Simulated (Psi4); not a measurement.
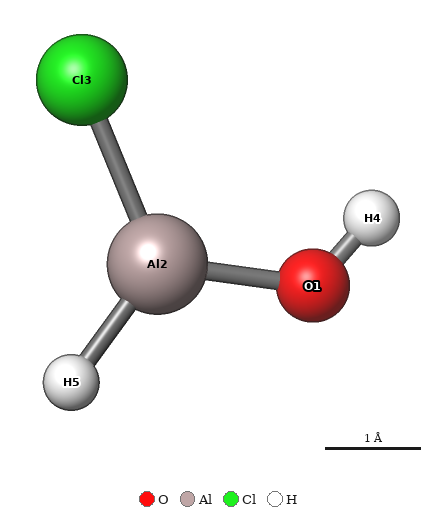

*The structure as given in the input (ball-and-stick view, seen at a tilt; atoms are numbered from 1 in the order of the input). Sticks mark near contacts.*

Bond lengths as drawn: Al–Cl 2.10 Å, Al–H 1.56 Å, Al–O 1.68 Å and H–O 0.96 Å.

## AlH₂ClO: single-point calculation

AlH₂ClO, SMILES [OH][AlH][Cl], computed with SPW92/pcseg-2, RKS, C-PCM solvent dimethylsulfoxide (Psi4 1.11).

The run did not end well. The geometry comes from this level: PBE0-D4/def2-TZVP.

**The input (calc.py)**
```python
import psi4

psi4.set_memory('1600 MB')
psi4.set_num_threads(1)
psi4.set_output_file('run.log', False)

mol = psi4.geometry("""
0 1
O     -1.110100     0.370900    -0.514400
Al     0.431000     0.184900     0.137500
Cl     1.114900    -1.725400     0.662800
H     -1.719500    -0.349100    -0.669500
H      1.333500     1.445000     0.342200
symmetry c1
""")

psi4.set_options({
    'basis': 'pcseg-2',
    'basis_guess': 'STO-3G',
    'pcm': True,
})
psi4.pcm_helper("""
  Units = Angstrom
  Medium {
    SolverType = CPCM
    Solvent = DMSO
  }
  Cavity {
    Type = GePol
    RadiiSet = UFF
    Scaling = False
    Area = 0.3
    Mode = Implicit
  }
""")

e_tot = psi4.energy('spw92', molecule=mol)
print(f'total energy {e_tot:.8f} hartree = {e_tot * 27.211386:.5f} eV')
```

Launch command:
```bash
python calc.py
```

**What the program printed**
```
h
    h
    h

    -----------------------------------------------------------------------

    Memory:     1.5 GiB
    Threads:    1
                ecpint, einsums, f̶o̶r̶t̶e̶, gauxc, gcp, g̶d̶m̶a̶, geometric, g̶p̶u̶_̶d̶f̶c̶c̶,
                i̶n̶t̶e̶g̶r̶a̶t̶o̶r̶x̶x̶, i̶p̶i̶, libefp, m̶d̶i̶, m̶p̶2̶d̶, m̶r̶c̶c̶, ooo,
                o̶p̶e̶n̶f̶e̶r̶m̶i̶o̶n̶p̶s̶i̶4̶, pcmsolver, p̶s̶i̶4̶f̶o̶c̶k̶c̶i̶, p̶s̶i̶x̶a̶s̶,
                p̶y̶e̶i̶n̶s̶u̶m̶s̶, r̶e̶s̶p̶, s̶i̶m̶i̶n̶t̶, s̶n̶s̶m̶p̶2̶,
                v̶2̶r̶d̶m̶_̶c̶a̶s̶s̶c̶f̶

  PCM or DDX continuum solvation does not make use of molecular symmetry: further calculations in C1 point group.

  //>>>>>>>>>>>>>>>>>>>>>>>>>>>>>>>>>>>//
  //      Guess SCF, STO-3G Basis      //
  //<<<<<<<<<<<<<<<<<<<<<<<<<<<<<<<<<<<//

   => Loading Basis Set <=

    Name: STO-3G
    Role: ORBITAL
    Keyword: BASIS

         ---------------------------------------------------------
                           SCF Castup computation
         ---------------------------------------------------------
                                   SCF
                              RKS Reference
                        1 Threads,   1525 MiB Core
         ---------------------------------------------------------

  ==> Geometry <==

    Molecular point group: c1
    Full point group: C1

    Geometry (in Angstrom), charge = 0, multiplicity = 1:

       Center              X                  Y                   Z               Mass
    ------------   -----------------  -----------------  -----------------  -----------------
         O           -1.516183711933     0.975062145347    -0.743632776006    15.994914619570
         AL           0.024916288067     0.789062145347    -0.091732776006    26.981538530000
         CL           0.708816288067    -1.121237854653     0.433567223994    34.968852682000
         H           -2.125583711933     0.255062145347    -0.898732776006     1.007825032230
         H            0.927416288067     2.049162145347     0.112967223994     1.007825032230

  Running in c1 symmetry.

  Rotational constants: A =      0.82803  B =      0.12381  C =      0.10771 [cm^-1]
  Rotational constants: A =  24823.75267  B =   3711.79348  C =   3228.97774 [MHz]
  Nuclear repulsion =  129.301590769676523

  Charge       = 0
  Multiplicity = 1
  Electrons    = 40
  Nalpha       = 20
  Nbeta        = 20

  ==> Algorithm <==

  SCF Algorithm Type is DF.
  DIIS enabled.
  MOM disabled.
  Fractional occupation disabled.
  Guess Type is SAD.
  Energy threshold   = 1.00e-06
  Density threshold  = 1.00e-06
  Integral threshold = 1.00e-12

  ==> Primary Basis <==

  Basis Set: STO-3G
    Blend: STO-3G
    Number of shells: 15
    Number of basis functions: 25
    Number of Cartesian functions: 25
    Spherical Harmonics?: true
    Max angular momentum: 1

  ==> DFT Potential <==

   => LibXC <=

    Version 7.1.2

   => Composite Functional: SPW92 <=

    Slater exchange

    Deriv               =              1
    GGA                 =          FALSE
    Meta                =          FALSE

    Exchange Hybrid     =          FALSE
    MP2 Hybrid          =          FALSE

   => Exchange Functionals <=

    1.0000         XC_LDA_X

   => Correlation Functionals <=

    1.0000      XC_LDA_C_PW

   => LibXC Density Thresholds  <==

    XC_LDA_C_PW:  1.00E-15
    XC_LDA_X:  1.00E-15

   => Molecular Quadrature <=

    Radial Scheme          =       TREUTLER
    Pruning Scheme         =           NONE
    Nuclear Scheme         =       TREUTLER

    Blocking Scheme        =         OCTREE
    BS radius alpha        =              1
    Pruning alpha          =              1
    Radial Points          =             75
    Spherical Points       =            302
    Total Points           =         105072
    Total Blocks           =            836
    Max Points             =            256
    Max Functions          =             24
    Weights Tolerance      =       1.00E-15

   => Loading Basis Set <=

    Name: (STO-3G AUX)
    Role: JKFIT
    Keyword: DF_BASIS_SCF

  ==> Integral Setup <==

  DFHelper Memory: AOs need 0.003 GiB; user supplied 1.103 GiB.
  SCF_SUBTYPE=INCORE selected. In-core MEM_DF algorithm will be used.
  Using in-core AOs.

  ==> MemDFJK: Density-Fitted J/K Matrices <==

    J tasked:                   Yes
    K tasked:                    No
    wK tasked:                   No
    Memory [MiB]:              1129
    Algorithm:                 Core
    Schwarz Cutoff:           1E-12
    Mask sparsity (%):       3.5200
    Fitting Condition:        1E-10

   => Auxiliary Basis Set <=

  Basis Set: (STO-3G AUX)
    Blend: DEF2-UNIVERSAL-JKFIT
    Number of shells: 113
    Number of basis functions: 369
    Number of Cartesian functions: 443
    Spherical Harmonics?: true
    Max angular momentum: 4

  Cached 100.0% of DFT collocation blocks in 0.014 [GiB].

  Minimum eigenvalue in the overlap matrix is 3.5633807088E-01.
  Reciprocal condition number of the overlap matrix is 1.8825425338E-01.
    Using symmetric orthogonalization.

  ==> Pre-Iterations <==

  SCF Guess: Superposition of Atomic Densities via on-the-fly atomic UHF (no occupation information).

   -------------------------
    Irrep   Nso     Nmo
   -------------------------
     A         25      25
   -------------------------
    Total      25      25
   -------------------------

  ==> Iterations <==

                           Total Energy        Delta E     RMS |[F,P]|
```

**Standard output**
```
Traceback (most recent call last):
  [frames left out]
AttributeError: 'NoneType' object has no attribute 'compute_PCM_terms'
```

**Outcome**

```csv
quantity,value
outcome,ended with an error
hardware,"1 thread of AMD EPYC (Zen 3), 192 GiB of memory available, shared host"
wall time,1.5 s
peak memory,0.18 GiB
```

Settings chosen away from the usual ones: basis_guess set to STO-3G. The run ended with an error: “AttributeError: 'NoneType' object has no attribute 'compute_PCM_terms'”
